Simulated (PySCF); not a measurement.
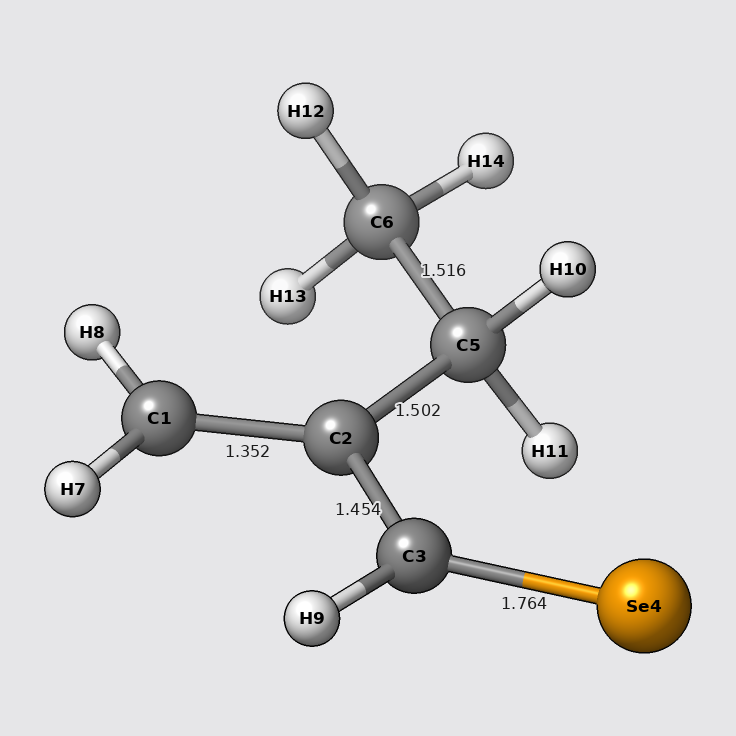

Bond lengths are marked in Å; every bond is drawn as one stick. The geometry was computed by an optimisation with PBE0-D3(BJ)/def2-SVP. No frequency run is at hand to confirm it as a minimum.

Question: Assign a bond order to each marked bond.

Answer: C1–C2 double; C2–C3 single; C2–C5 single; C3–Se4 double; C5–C6 single.

Question: Give the structure as SMILES.

Answer: C=C(C=[Se])CC

Time and hardware: the PBE0-D3(BJ)/def2-SVP geometry optimisation behind this (14 atoms in its input) took 46 s on one thread (processor not recorded).
